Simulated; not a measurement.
# Sn_Ga in GaN (F-43m), charge −1, part 2 of 2

Aim: the structure, spin and electronic states of Sn_Ga in GaN (F-43m) with charge −1. The model is a cell of 54 host atoms with 1 Ga taken out and 1 Sn put in.

Plane-wave PAW DFT, r2SCAN; relaxation and single points of a defect supercell at fixed charge in a uniform background.

So far: Set-up; Relaxation, r2SCAN.

## Step 2: Relaxation, r2SCAN (continued)

Level of this step: plane-wave PAW DFT, r2SCAN; relaxation of all atoms of a defect supercell at fixed charge in a uniform background; PAW set soft_1.

Step by step:

```csv
step,energy less that of the first step (eV),largest force component (eV/Å)
1,0.0000,2.2820
2,-1.4103,0.9925
3,-1.8604,0.3430
4,-1.9073,0.2040
5,-1.9151,0.2558
6,-1.9282,0.0677
7,-1.9295,0.0231
8,-1.9296,0.0074
```

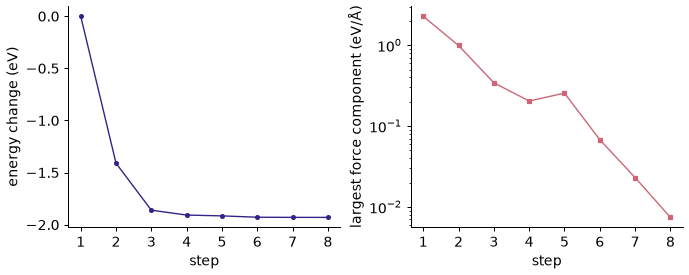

Energy and largest force along the relaxation.

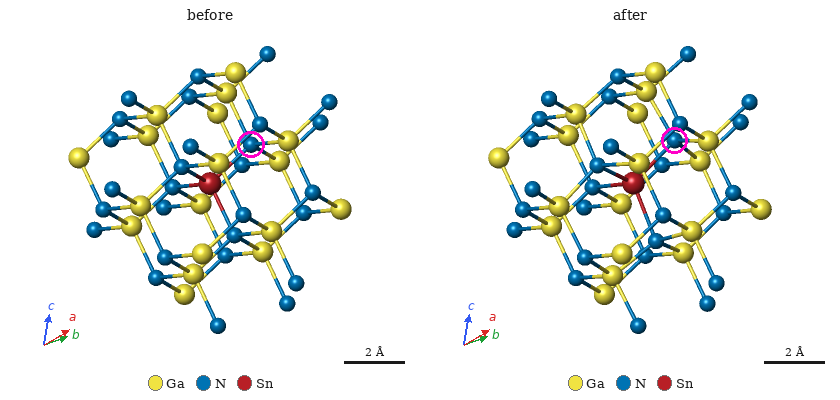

Before and after: the atoms that start within 5 Å of the centre. N36, which moves most, is ringed if it is among them.

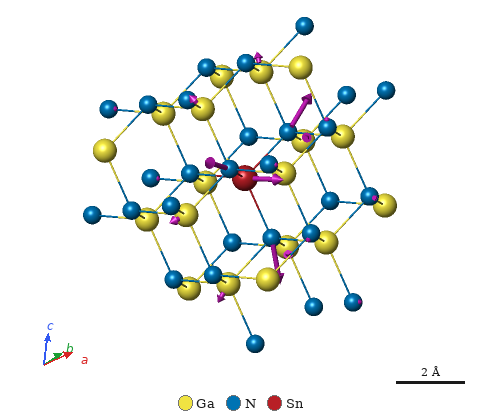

Displacements in the relaxation from the typed sites near the centre, exaggerated, the mean shift taken out; the longest in the cell stands for 0.21 Å.

The atoms that moved most (Å, from the sites as typed, ahead of the random displacement, the mean shift of all atoms taken out):

```csv
atom,dx,dy,dz,length
N36,0.166,0.094,0.094,0.213
N30,-0.090,0.086,-0.159,0.202
N34,-0.090,-0.159,0.086,0.202
Sn35,-0.093,0.101,0.101,0.171
Ga31,0.046,0.028,-0.016,0.057
Ga23,0.047,-0.016,0.028,0.057
Ga33,-0.027,-0.047,-0.016,0.057
Ga29,-0.027,-0.016,-0.047,0.057
```

The largest force component ends at 0.0074 eV/Å, within the tolerance of 0.02 eV/Å. The energy fell by 1.93 eV, counted from the randomly displaced start.

Neighbours of Sn35 at the end:

```csv
atom,distance (Å)
N30,2.099
N34,2.099
N36,2.100
N18,2.124
Ga53,3.039
Ga47,3.045
Ga51,3.045
Ga31,3.233
Ga23,3.233
Ga25,3.236
Ga21,3.237
Ga29,3.245
Ga33,3.245
```

## Step 3: Single point on the relaxed structure

This run also reports how far each state near the gap is spread, and the spin density at the nuclei.

qm1_M2.point/input.yaml reads:

```yaml
crystal:
  checkpoint: "../qm1_M2.relax.run"
  host: checkpoint
total_charge: -1
basis:
  ecutwfc: 500
  xc_grid: 2
hamiltonian:
  xc: r2scan
  pseudopotentials: { kind: paw, paw: { folder: soft_1 } }
kpoints:
  mp_grid: { grid: [2, 2, 2], shift: [0.5, 0.5, 0.5] }
magnetization:
  spin_polarized: true
  initial_magnetization: 2
  spin_locking: { lock_magnetization: hard }
scf:
  occupations: { method: fixed }
  max_iter: 60
output:
  forces: true
  eigenvalues: true
  charged_corrections:
    epsilon: 6.0
    static_epsilon: 10.56
    defect_position: [0.333333, 0.666667, 0.666667]
  eigenstates: { localisation: true }
  populations: true
  efg: {}
  band_densities: [{ bands: [v1, v1] }, { bands: [c1, c1] }]
  write_density: true
  write_potential: true
  volumetric_format: npy
  elf: true
checkpoint:
  read: "../qm1_M2.relax.run"
  write: "../qm1_M2.point.run"
  compress: false
  write_wavefunctions: false
  write_every: 100000
```

The run is started by

```
> dft run input.yaml --threads 4 --pin off --max-ram 7536MiB --backend cpu --events-out ev --progress --plain --runs-dir out
```

Numbers of over 12 decimals in the logs are rounded to 6 here.

Output:

```text
[...]
crystal.checkpoint: the structure is that of <dir>, a `relax` run, at its step 8: its result, under r2scan at a charge of -1 e; 54 atoms read, 0 with a starting moment; crystal.structure_sha256 for this input is
Sn: output.efg is read without spin–orbit coupling, which moves field gradients at and beside such atoms by some per cent and up to a factor of two; PAW files take it under magnetization.noncollinear and magnetization.spin_orbit
[...]
Crystal: 54 atoms, lattice volume = 614.353 Å³
Basis set: ecut = 500 eV, 15593 PW (Γ), exchange–correlation on 144×144×144 points (8 copies of the dense FFT grid, shifted against one another)
Bands: 299, of which v1, the nominal top of the filled ones, is band 244 counted from 1 (243 counted from 0)
Symmetry: 1 space group operations
[...]
k-points: 4 of 8 (time reversal used)
[...]
Stability of the state it starts from, as read at its close in the collinear treatment: not read, because the mixer in use, unlike msr1, does not test its closes by its own steps (another_mixer); its run was given moments
Starting moments: Σ|m| = 2 μB on 54 of 54 sites; this step starts from the density that it was given
[...]
SCF iter   1: F=—  HF=-114993.493603 eV  |F-HF|=—  |Δ(HF+E_count)|=         —  Δρ=6.50e-7 (↑6.50e-7 ↓6.38e-7)  dr2=7.59e-9  dr2_τ=3.52e-11  dr2_m=1.10e-11  M=2.000 μB ∫|m|=2.093 μB  β_m=1.20  ethr=4.94e-12  ⟨swp⟩=3.0  Hψ=5891  notcnv=0
[...]
SCF iter   2: F=-114993.493603 eV  HF=-114993.493603 eV  |F-HF|=4.53e-9  |Δ(HF+E_count)|=   4.38e-9  Δρ=4.91e-7 (↑4.91e-7 ↓4.89e-7)  dr2=4.59e-9  dr2_τ=2.09e-11  dr2_m=1.57e-12  M=2.000 μB ∫|m|=2.093 μB  ethr=1.56e-12  ⟨swp⟩=6.0  Hψ=10818  notcnv=0
SCF 1 converged in 2 iterations: F = -114993.493603 eV  dr2 = 4.59e-9
[...]
this state was not tested for a lower state beside it, because the mixer in use, unlike msr1, does not test its closes by its own steps (another_mixer; see scf.mixing.algorithm and scf.lower_state_search)
SCF converged after 2 iterations
Magnetization: 2.0000 μB (245.0000 up, 243.0000 down)
Absolute magnetization: 2.0775 μB (∫|ρ↑−ρ↓|, with the PAW one-centre terms)
[...]
Per-site moments (μB) at R_I (Å): [(0.00376615, 0.802479), (0.010899, 0.804518), (0.0032808, 0.802761), [... 51 left out ...]
Free energy (F): -114993.493603 eV
[...]
Internal energy: -114993.493603 eV  (E = F + TS)
E sigma→0 (E₀):  -114993.493603 eV
Fermi energy:    12.939425 (↑ 13.464678, ↓ 9.619308) eV
[...]
--- Forces (eV/Å), atoms counted from 1 ---
  atom   1  Ga     0.00327149     0.00172674     0.00027276
  atom   2  N     -0.00010940    -0.00002662    -0.00045229
  [... 2 atoms left out ...]
  atom   5  Ga     0.00064651    -0.00141942     0.00335273
  [... 7 atoms left out ...]
  atom  13  Ga     0.00045699     0.00247223    -0.00091886
  [... 4 atoms left out ...]
  atom  18  N      0.00198934    -0.00169552    -0.00318969
  [... 11 atoms left out ...]
  atom  30  N     -0.00142087     0.00208028     0.00366893
  [... 3 atoms left out ...]
  atom  34  N     -0.00182104     0.00422671     0.00306470
  atom  35  Sn    -0.00234721     0.00216682     0.00440007
  atom  36  N     -0.00741960     0.00134477     0.00035321
  [... 10 atoms left out ...]
  atom  47  Ga     0.00063342    -0.00155070     0.00086136
  [... 3 atoms left out ...]
  atom  51  Ga     0.00186678    -0.00135162    -0.00201958
  [... 1 atom left out ...]
  atom  53  Ga     0.00110224    -0.00022740     0.00046425
  [... 1 atom left out ...]
  max |Σ_I F_I| component: 4.22e-3 eV/Å
--- PAW observables at the nuclei: V_zz in 10²¹ V/m², potentials from the cell's mean, atoms counted from 1 ---
  [... 8 lines on atoms farther from the defect left out ...]
  atom   5  Ga V_zz =    -0.917114   η = 0.5528   by run symmetry: allowed
            electrostatic potential = -4135.523450 V   contact ρ = 191346.347708 e/Å³   contact ρ_s (e/Å³): all electrons +0.906284, valence +0.891307
  [... 14 lines on atoms farther from the defect left out ...]
  atom  13  Ga V_zz =    -0.917327   η = 0.5593   by run symmetry: allowed
[...]
atom  18  N  V_zz =    +0.793034   η = 0.1259   by run symmetry: allowed
[...]
atom  30  N  V_zz =    -0.298250   η = 0.5979   by run symmetry: allowed
[...]
atom  34  N  V_zz =    -0.296903   η = 0.6015   by run symmetry: allowed
[...]
atom  35  Sn V_zz =    -3.194547   η = 0.0363   by run symmetry: allowed
[...]
atom  36  N  V_zz =    -0.303491   η = 0.6187   by run symmetry: allowed
[...]
atom  47  Ga V_zz =    +1.090307   η = 0.9426   by run symmetry: allowed
[...]
atom  51  Ga V_zz =    +1.095852   η = 0.9295   by run symmetry: allowed
[...]
atom  53  Ga V_zz =    -1.124729   η = 0.9961   by run symmetry: allowed
[...]
--- Charged-cell corrections in eV (Makov–Payne, q = -1.000 e, ε = 6.000 of the electrons, 10.560 with the ions) ---
[...]
E_corr1          = +0.407697  (monopole, q²α_M/2εL)
  F Makov-Payne    = n/a  (the rows are of the electrons' constant alone; dft place-levels tells what screens the charge)
[...]
--- Band table (eV; the first three rows and the last of 8) ---
[...]
[... further k-points left out ...]
--- Löwdin populations: 54 sites ---
  site symbol       q [e]    m [muB]
     0     Ga     12.1871     0.0197
     1      N      5.8140     0.0115
  [... 2 atoms left out ...]
     4     Ga     12.2039     0.0259
  [... 7 atoms left out ...]
    12     Ga     12.2039     0.0259
  [... 4 atoms left out ...]
    17      N      5.8570     0.0450
  [... 11 atoms left out ...]
    29      N      5.8607     0.1512
  [... 3 atoms left out ...]
    33      N      5.8607     0.1511
    34     Sn     12.7034     0.2501
    35      N      5.8604     0.1593
  [... 10 atoms left out ...]
    46     Ga     12.2239     0.0460
  [... 3 atoms left out ...]
    50     Ga     12.2239     0.0459
  [... 1 atom left out ...]
    52     Ga     12.2254     0.0473
  [... 1 atom left out ...]
  spilling = 0.001867 (of n_electrons = 488.000000)
--- Band densities, each state counted as filled ---
  window                                       electrons  max residual (eV)  cut levels
  bands: [v1, v1]                    1.000000 + 1.000000             1.2e-5           0
  bands: [c1, c1]                    1.000000 + 1.000000             1.7e-5           0
```

Wall time 2.1 min (4 threads of Arm Neoverse V2, shared host); peak memory 4.8 GiB; 7.7 min of CPU time.

States next to the filling edge at the first k-point, on the run's own zero (eigenstates.tsv). The participation number counts the atoms that a state is spread over, of 54; bands count from 0.

```csv
spin,band,energy (eV),occupation,participation,largest share on,share
down,237,8.900,1.00,35.1,N28,0.05
down,238,8.916,1.00,32.4,N30,0.05
down,239,9.146,1.00,36.7,N42,0.04
down,240,9.156,1.00,36.3,N20,0.05
down,241,9.606,1.00,35.8,N54,0.04
down,242,9.619,1.00,35.5,N20,0.04
down,243,12.414,0.00,49.0,Sn35,0.04
down,244,13.800,0.00,18.9,Sn35,0.15
down,245,14.140,0.00,40.0,Sn35,0.08
down,246,14.242,0.00,48.5,Sn35,0.05
down,247,14.294,0.00,49.7,Sn35,0.03
up,239,9.092,1.00,36.7,N42,0.04
up,240,9.096,1.00,36.3,N42,0.04
up,241,9.550,1.00,35.7,N54,0.04
up,242,9.557,1.00,35.4,N54,0.04
up,243,12.057,1.00,26.4,Sn35,0.11
up,244,13.071,1.00,26.8,Sn35,0.13
up,245,13.918,0.00,25.1,Sn35,0.13
up,246,14.101,0.00,45.4,Sn35,0.06
up,247,14.177,0.00,47.3,Sn35,0.05
up,248,14.397,0.00,50.2,Ga1,0.03
up,249,14.547,0.00,48.9,Sn35,0.04
```

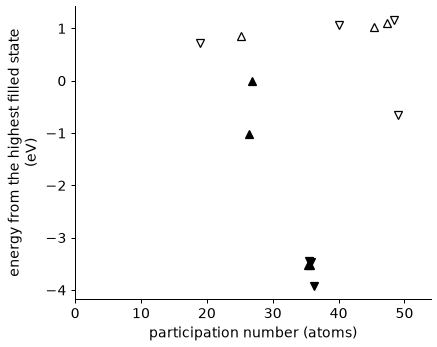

States next to the filling edge at the first k-point: energy against spread. Filled marks are occupied, open marks empty; triangles up and down are the spins.

Under r2SCAN at the first k-point of a 2×2×2 shifted mesh, the highest filled state is spin up, spread over 27 of 54 atoms, and the lowest empty one, 0.66 eV below it, is spin down, spread over 49 of 54 atoms.

Löwdin populations of the atoms near the centre, and their excess over far atoms of the same element, which can also hold differences between inequivalent host sites (the log counts sites from 0):

```csv
atom,distance from the centre (Å),electrons,excess
Sn35,0.17,12.703,-
N18,1.96,5.857,0.039
N30,2.14,5.861,0.042
N34,2.14,5.861,0.042
N36,2.15,5.860,0.042
Ga47,3.18,12.224,0.037
Ga53,3.18,12.225,0.038
Ga51,3.18,12.224,0.037
```

The largest moments in the atoms' spheres: N36 0.13, N30 0.13, N34 0.13, Sn35 0.06, N18 0.03, N48 0.03 μB.

Contact couplings A = (2/3) μ0 ge μB gN μN ρs / (2S h), for each element's most abundant magnetic isotope:

```csv
atom,isotope,distance from the centre (Å),contact spin density (e/Å³),A (MHz)
Sn35,119Sn,0.17,26.3,-3270.5
Ga1,69Ga,4.50,0.919,73.3
Ga5,69Ga,3.19,0.906,72.2
Ga13,69Ga,3.18,0.906,72.2
Ga17,69Ga,3.19,0.856,68.2
Ga7,69Ga,4.50,0.816,65.1
Ga3,69Ga,4.51,0.816,65.1
Ga9,69Ga,5.50,0.760,60.6
Ga11,69Ga,5.50,0.731,58.3
Ga15,69Ga,5.50,0.731,58.3
```

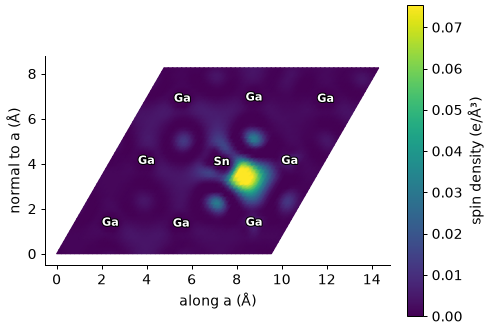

Spin density in the ac plane at fractional y = 0.667, through the centre, with atoms of Ga and Sn within 0.45 Å of it.

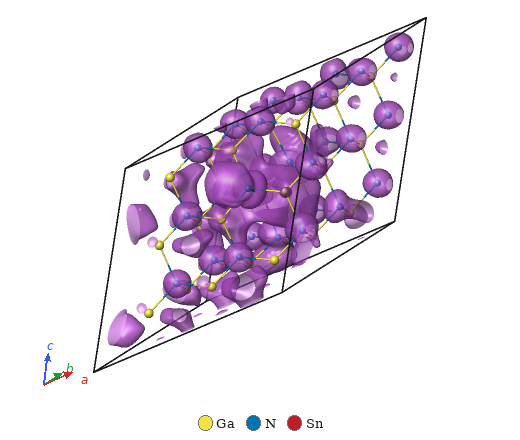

Surface of spin density = 0.004 e/Å³, which holds about 70 % of the integral of its size.

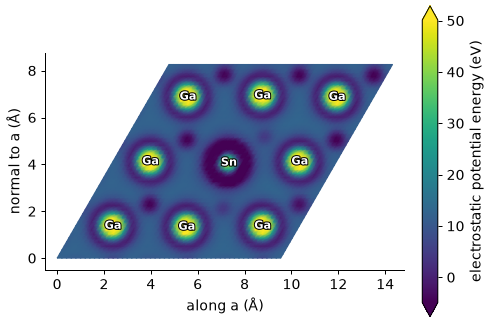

Electrostatic potential energy in the ac plane at fractional y = 0.667, through the centre, with atoms of Ga and Sn within 0.45 Å of it. With pseudopotentials it is smooth inside the atoms' cores, unlike the true potential.

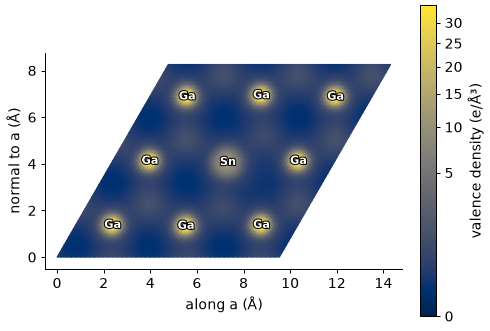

Valence density in the ac plane at fractional y = 0.667, through the centre, with atoms of Ga and Sn within 0.45 Å of it. It is the smooth field of the valence electrons, not physical close to the nuclei. The colour scale is stretched toward low values.

## Step 4: Outcome

```yaml
charge: −1
total_moment: 2.00 μB, locked in the input
energy_over_the_lowest_state_of_this_charge_uncorrected: 0.43 eV
energy_gained_in_the_first_finished_relaxation_of_this_state_as_set_up: 1.93 eV, from the randomly displaced start
largest_displacement_from_the_ideal_sites: 0.21 Å
neighbours_of_sn35: N 2.10, N 2.10, N 2.10, N 2.12, Ga 3.04, Ga 3.04, Ga 3.05 Å
move_of_sn35_off_its_site: 0.17 Å
highest_filled_state_at_the_first_k_point: spin up, spread over 27 of 54 atoms
lowest_empty_state_at_the_first_k_point: 0.66 eV below it, spin down, spread over 49 of 54 atoms
largest_contact_hyperfine_coupling: -3270 MHz (119Sn, Sn35)
```

What this shows: At charge −1 the cell relaxes by 1.93 eV from its start (a figure that depends in part on that start) in its first finished relaxation; after the last one (r2SCAN) atoms stand up to 0.21 Å from the ideal sites; at the first k-point the highest filled state is spread over 27 of 54 atoms and the lowest empty one lies 0.66 eV below it. Another run of this charge, with another spin or start, lies 0.43 eV lower under r2SCAN at a 2×2×2 shifted mesh, so this is not the ground state. The energy fell by 1.930 eV from the randomly displaced start; against the sites as typed, N36 ends farthest off, by 0.21 Å, once the mean shift is taken out. What this leaves open: r2SCAN makes the gap too small and tends to spread out bound carriers; spin–orbit coupling, which can matter with heavy atoms, is left out.

[Logs are printed without paths, hosts, clocks, repeated set-up lines and the standing remarks that a program may print on its own settings, such as how far it seeks lower states.]

[Hosts, paths, dates, database ids (printed as entryN), source tags and the programs' standing remarks are cut or masked in the printed files.]

[A defect's name tells the site on which it was built; relaxed atoms can leave that site.]

[For some hosts the program warned that the k-mesh of the response run may be too coarse for force constants and the static dielectric constant; such warnings are not shown here.]
